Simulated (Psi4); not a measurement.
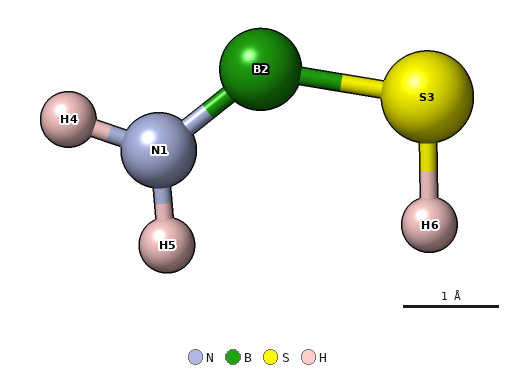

Fig. 1: The input geometry (ball-and-stick view, seen on its broad side; atoms are numbered from 1 in the order of the input).

Run report: BNH₃S, property calculation

- system: BNH₃S, multiplicity 2
- method: HF/cc-pVDZ, UHF (Psi4 1.11)

The geometry comes from this level: PBE0-D4/def2-TZVP.

The input (bh3ns.json)
```
{
 "schema_name": "qcschema_input",
 "schema_version": 1,
 "molecule": {
  "schema_name": "qcschema_molecule",
  "schema_version": 2,
  "symbols": ["N", "B", "S", "H", "H", "H"],
  "geometry": [-1.17389787, 0.15684727, -1.42995576, -1.01742855, -0.84187299, 0.97453176, 1.47606508, -0.89799785, 3.22991989, -2.74803973, 0.03023562, -2.48612369, 0.25605789, 1.07563211, -2.2990408, 3.28661168, 0.35621337, 1.92336325],
  "molecular_charge": 0,
  "molecular_multiplicity": 2
 },
 "driver": "energy",
 "model": {
  "method": "hf",
  "basis": "cc-pVDZ"
 },
 "keywords": {
  "reference": "uhf",
  "scf_type": "direct",
  "scf_properties": ["LOWDIN_CHARGES", "WIBERG_LOWDIN_INDICES", "DIPOLE", "MULLIKEN_CHARGES"]
 }
}
```

Run on 1 thread of Intel Xeon (Sapphire Rapids), 16 GiB of memory available, shared host.

Launched with:
```bash
psi4 --qcschema bh3ns.json -n 1 --memory 1600MB
```

The program's output
```
Psi4 1.11 release

   => Loading Basis Set <=

    Name: CC-PVDZ
    Role: ORBITAL
    Keyword: BASIS

         ---------------------------------------------------------
                                   SCF
                              UHF Reference
                        1 Threads,   1525 MiB Core
         ---------------------------------------------------------

  ==> Geometry <==

    Molecular point group: c1
    Full point group: C1

    Geometry (in Bohr), charge = 0, multiplicity = 2:

       Center              X                  Y                   Z               Mass
    ------------   -----------------  -----------------  -----------------  -----------------
         N           -1.513092152891     0.728595447788    -2.947891501281    14.003074004430
         B           -1.356622832891    -0.270124812212    -0.543403981281    11.009305360000
         S            1.136870797109    -0.326249672212     1.711984148719    31.972071174400
         H           -3.087234012891     0.601983797788    -4.004059431281     1.007825032230
         H           -0.083136392891     1.647380287788    -3.816976541281     1.007825032230
         H            2.947417397109     0.927961547788     0.405427508719     1.007825032230

  Running in c1 symmetry.

  Rotational constants: A =      2.48166  B =      0.17053  C =      0.15957 [cm^-1]
  Rotational constants: A =  74398.33834  B =   5112.37294  C =   4783.65802 [MHz]
  Nuclear repulsion =   81.705212910576165

  Charge       = 0
  Multiplicity = 2
  Electrons    = 31
  Nalpha       = 16
  Nbeta        = 15

  ==> Algorithm <==

  SCF Algorithm Type is DIRECT.
  DIIS enabled.
  MOM disabled.
  Fractional occupation disabled.
  Guess Type is SAD.
  Energy threshold   = 1.00e-06
  Density threshold  = 1.00e-06
  Integral threshold = 1.00e-12

  ==> Primary Basis <==

  Basis Set: CC-PVDZ
    Blend: CC-PVDZ
    Number of shells: 29
    Number of basis functions: 61
    Number of Cartesian functions: 64
    Spherical Harmonics?: true
    Max angular momentum: 2

   => Loading Basis Set <=

    Name: (CC-PVDZ AUX)
    Role: JKFIT
    Keyword: DF_BASIS_SCF

  Starting with a DF guess...

  ==> Integral Setup <==

  DFHelper Memory: AOs need 0.010 GiB; user supplied 1.118 GiB.
  SCF_SUBTYPE=INCORE selected. In-core MEM_DF algorithm will be used.
  Using in-core AOs.

  ==> MemDFJK: Density-Fitted J/K Matrices <==

    J tasked:                   Yes
    K tasked:                   Yes
    wK tasked:                   No
    Memory [MiB]:              1144
    Algorithm:                 Core
    Schwarz Cutoff:           1E-12
    Mask sparsity (%):       0.0000
    Fitting Condition:        1E-10

   => Auxiliary Basis Set <=

  Basis Set: (CC-PVDZ AUX)
    Blend: CC-PVDZ-JKFIT
    Number of shells: 111
    Number of basis functions: 321
    Number of Cartesian functions: 367
    Spherical Harmonics?: true
    Max angular momentum: 3

  Minimum eigenvalue in the overlap matrix is 9.9000954509E-03.
  Reciprocal condition number of the overlap matrix is 2.1419983700E-03.
    Using symmetric orthogonalization.

  ==> Pre-Iterations <==

  SCF Guess: Superposition of Atomic Densities via on-the-fly atomic UHF (no occupation information).

   -------------------------
    Irrep   Nso     Nmo
   -------------------------
     A         61      61
   -------------------------
    Total      61      61
   -------------------------

  ==> Iterations <==

                           Total Energy        Delta E     RMS |[F,P]|

   @DF-UHF iter SAD:  -477.80346821557924   -4.77803e+02   0.00000e+00
   @DF-UHF iter   1:  -478.33322759582745   -5.29759e-01   6.66137e-03 DIIS/ADIIS
   @DF-UHF iter   2:  -478.41237720986351   -7.91496e-02   3.28269e-03 DIIS/ADIIS
   @DF-UHF iter   3:  -478.43075887795169   -1.83817e-02   6.58066e-04 DIIS/ADIIS
   @DF-UHF iter   4:  -478.43261517309617   -1.85630e-03   2.04676e-04 DIIS/ADIIS
   @DF-UHF iter   5:  -478.43280323681620   -1.88064e-04   6.53039e-05 DIIS
   @DF-UHF iter   6:  -478.43283550970136   -3.22729e-05   3.11907e-05 DIIS
   @DF-UHF iter   7:  -478.43284472037163   -9.21067e-06   1.55939e-05 DIIS
   @DF-UHF iter   8:  -478.43284744761502   -2.72724e-06   7.01972e-06 DIIS
   @DF-UHF iter   9:  -478.43284796724140   -5.19626e-07   2.86124e-06 DIIS
   @DF-UHF iter  10:  -478.43284804747657   -8.02352e-08   1.01335e-06 DIIS
   @DF-UHF iter  11:  -478.43284805662950   -9.15293e-09   3.04895e-07 DIIS

  DF guess converged.

  ==> DirectJK: Integral-Direct J/K Matrices <==

    J tasked:                  Yes
    K tasked:                  Yes
    wK tasked:                  No
    Integrals threads:           1
    Screening Type:           CSAM
    Screening Cutoff:        1E-12
    Incremental Fock:           No

   @UHF iter  12:  -478.43304358317300   -4.78433e+02   8.32702e-06 DIIS
   @UHF iter  13:  -478.43304376685927   -1.83686e-07   2.22086e-06 DIIS
   @UHF iter  14:  -478.43304378178175   -1.49225e-08   7.52593e-07 DIIS
  Energy and wave function converged.

  ==> Post-Iterations <==

   @Spin Contamination Metric:   7.001316303E-03
   @S^2 Expected:                7.500000000E-01
   @S^2 Observed:                7.570013163E-01
   @S   Expected:                5.000000000E-01
   @S   Observed:                5.000000000E-01

    Orbital Energies [Eh]
    ---------------------

    Alpha Occupied:

       1A    -91.945706     2A    -15.570564     3A     -8.950780
       4A     -7.642018     5A     -6.632201     6A     -6.630976
       7A     -6.629276     8A     -1.175308     9A     -0.976526
      10A     -0.713012    11A     -0.691453    12A     -0.594137
      13A     -0.464997    14A     -0.464342    15A     -0.369464
      16A     -0.328323

    Alpha Virtual:

      17A      0.159059    18A      0.166253    19A      0.182955
      20A      0.237444    21A      0.278996    22A      0.336978
      23A      0.436663    24A      0.459422    25A      0.476715
      26A      0.567765    27A      0.630524    28A      0.659598
      29A      0.693139    30A      0.730026    31A      0.751046
      32A      0.782971    33A      0.801807    34A      0.851121
      35A      0.900741    36A      0.943055    37A      0.989031
      38A      1.033720    39A      1.048669    40A      1.083685
      41A      1.204046    42A      1.263395    43A      1.276318
      44A      1.398743    45A      1.417164    46A      1.445093
      47A      1.631182    48A      1.698747    49A      1.717703
      50A      1.836168    51A      1.866062    52A      1.900271
      53A      2.072073    54A      2.347007    55A      2.386830
      56A      2.424258    57A      2.540470    58A      2.588867
      59A      2.958679    60A      3.146803    61A      3.321893

    Beta Occupied:

       1A    -91.945634     2A    -15.572365     3A     -8.950322
       4A     -7.622186     5A     -6.633094     6A     -6.630781
       7A     -6.629452     8A     -1.173243     9A     -0.967447
      10A     -0.690885    11A     -0.681128    12A     -0.568755
      13A     -0.466877    14A     -0.458186    15A     -0.372920

    Beta Virtual:

      16A      0.105757    17A      0.186354    18A      0.189921
      19A      0.190834    20A      0.244450    21A      0.288086
      22A      0.354701    23A      0.447752    24A      0.496214
      25A      0.545582    26A      0.581902    27A      0.662676
      28A      0.689762    29A      0.703201    30A      0.747361
      31A      0.760820    32A      0.803013    33A      0.813439
      34A      0.866801    35A      0.903444    36A      0.949143
      37A      1.018489    38A      1.035948    39A      1.067264
      40A      1.098705    41A      1.215431    42A      1.271218
      43A      1.287894    44A      1.404321    45A      1.423259
      46A      1.455781    47A      1.650145    48A      1.705250
      49A      1.728952    50A      1.851002    51A      1.870554
      52A      1.907352    53A      2.076236    54A      2.351832
      55A      2.389917    56A      2.427480    57A      2.540187
      58A      2.587458    59A      2.960329    60A      3.147337
      61A      3.324955

    Final Occupation by Irrep:
              A
    DOCC [    15 ]
    SOCC [     1 ]
    NA   [    16 ]
    NB   [    15 ]

  @UHF Final Energy:  -478.43304378178175

   => Energetics <=

    Nuclear Repulsion Energy =             81.7052129105761651
    One-Electron Energy =                -821.1340181778701890
    Two-Electron Energy =                 260.9957614855122756
    Total Energy =                       -478.4330437817817483

  UHF NO Occupations:
  HONO-2 :   14  A 1.9985808
  HONO-1 :   15  A 1.9985110
  HONO-0 :   16  A 1.0000000
  LUNO+0 :   17  A 0.0014890
  LUNO+1 :   18  A 0.0014192
  LUNO+2 :   19  A 0.0002389
  LUNO+3 :   20  A 0.0001898

Computation Completed

Properties will be evaluated at   0.000000,   0.000000,   0.000000 [a0]

Properties computed using the SCF density matrix

 Multipole Moments:

 ------------------------------------------------------------------------------------
     Multipole            Electronic (a.u.)      Nuclear  (a.u.)        Total (a.u.)
 ------------------------------------------------------------------------------------

 L = 1.  Multiply by 2.5417464519 to convert [e a0] to [Debye]
 Dipole X            :         -0.5075904            0.5922205            0.0846301
 Dipole Y            :         -1.1916260            1.7068750            0.5152490
 Dipole Z            :          2.2765191           -3.3761225           -1.0996034
 Magnitude           :                                                    1.2172803

 ------------------------------------------------------------------------------------
  Mulliken Charges: (a.u.)
   Center  Symbol    Alpha    Beta     Spin     Total
       1     N     3.52562  3.60125 -0.07563 -0.12688
       2     B     3.01632  2.00207  1.01425 -0.01840
       3     S     8.04507  8.09707 -0.05200 -0.14214
       4     H     0.43702  0.43340  0.00363  0.12958
       5     H     0.47065  0.42466  0.04599  0.10470
       6     H     0.50531  0.44155  0.06377  0.05314

   Total alpha = 16.00000, Total beta = 15.00000, Total charge = -0.00000

  Lowdin Charges: (a.u.)
   Center  Symbol    Alpha    Beta     Spin     Total
       1     N     3.44801  3.46642 -0.01841  0.08557
       2     B     3.17350  2.24676  0.92673 -0.42026
       3     S     7.88919  7.89267 -0.00348  0.21813
       4     H     0.46763  0.45935  0.00828  0.07302
       5     H     0.48753  0.45267  0.03486  0.05981
       6     H     0.53415  0.48212  0.05202 -0.01627

  Total alpha = 16.00000, Total beta = 15.00000, Total charge = -0.00000

  Wiberg Bond Indices using Orthogonal Lowdin Orbitals:

  Total Bond Index:
  Irrep: 1 Size: 6 x 6

                 1                   2                   3                   4                   5

    1     0.00000000000000     1.71494494020833     0.06728996892728     0.99984551365908     0.99692108598817
    2     1.71494494020833     0.00000000000000     1.66671136557564     0.11446848285582     0.12440563572529
    3     0.06728996892728     1.66671136557564     0.00000000000000     0.01059478875565     0.00750799232903
    4     0.99984551365908     0.11446848285582     0.01059478875565     0.00000000000000     0.04599534270986
    5     0.99692108598817     0.12440563572529     0.00750799232903     0.04599534270986     0.00000000000000
    6     0.00391114259131     0.08978595837752     1.03875509519149     0.00072793392675     0.00302155981490

                 6

    1     0.00391114259131
    2     0.08978595837752
    3     1.03875509519149
    4     0.00072793392675
    5     0.00302155981490
    6     0.00000000000000

  Alpha Contribution:
  Irrep: 1 Size: 6 x 6

                 1                   2                   3                   4                   5

    1     0.00000000000000     0.89273528918427     0.03729338067598     0.49995575920229     0.50014698213639
    2     0.89273528918427     0.00000000000000     0.86174431448075     0.05907771816487     0.06867879523455
    3     0.03729338067598     0.86174431448075     0.00000000000000     0.00602998527449     0.00455822595506
    4     0.49995575920229     0.05907771816487     0.00602998527449     0.00000000000000     0.02329549973360
    5     0.50014698213639     0.06867879523455     0.00455822595506     0.02329549973360     0.00000000000000
    6     0.00271839275498     0.04788074099882     0.52197741560495     0.00044368739917     0.00263636720439

                 6

    1     0.00271839275498
    2     0.04788074099882
    3     0.52197741560495
    4     0.00044368739917
    5     0.00263636720439
    6     0.00000000000000

  Beta Contribution:
  Irrep: 1 Size: 6 x 6

                 1                   2                   3                   4                   5

    1     0.00000000000000     0.82220965102407     0.02999658825129     0.49988975445678     0.49677410385178
    2     0.82220965102407     0.00000000000000     0.80496705109488     0.05539076469095     0.05572684049074
    3     0.02999658825129     0.80496705109488     0.00000000000000     0.00456480348116     0.00294976637397
    4     0.49988975445678     0.05539076469095     0.00456480348116     0.00000000000000     0.02269984297626
    5     0.49677410385178     0.05572684049074     0.00294976637397     0.02269984297626     0.00000000000000
    6     0.00119274983633     0.04190521737870     0.51677767958654     0.00028424652759     0.00038519261051

                 6

    1     0.00119274983633
    2     0.04190521737870
    3     0.51677767958654
    4     0.00028424652759
    5     0.00038519261051
    6     0.00000000000000

  Atomic Valences:

 #  #
 Irrep: 1
      1:    3.782912651374166
      2:    3.710316382742604
      3:    2.790859210779078
      4:    1.171632061907164
      5:    1.177851616567248
      6:    1.136201689901973

	total time  =          4 seconds =       0.07 minutes

    Psi4 run time: 0:00:04.15
```

File result.json
```
{
 "driver": "energy",
 "model": {
  "method": "hf",
  "basis": "cc-pVDZ"
 },
 "success": true,
 "return_result": -478.43304378178175,
 "properties": {
  "calcinfo_nbasis": 61,
  "calcinfo_nmo": 61,
  "calcinfo_nalpha": 16,
  "calcinfo_nbeta": 15,
  "calcinfo_natom": 6,
  "nuclear_repulsion_energy": 81.70521291057617,
  "return_energy": -478.43304378178175,
  "scf_one_electron_energy": -821.1340181778702,
  "scf_two_electron_energy": 260.9957614855123,
  "scf_dipole_moment": [0.08463013485232274, 0.5152489933403084, -1.0996033916686598],
  "scf_total_energy": -478.43304378178175,
  "scf_iterations": 14
 }
}
```

Key numbers

| quantity | value |
| --- | --- |
| outcome | converged |
| total energy | −478.433044 hartree |
| basis functions | 61 |
| ⟨S²⟩ | 0.757 |
| dipole moment | 3.09 D |
| wall time | 5.4 s |
| peak memory | 0.26 GiB |
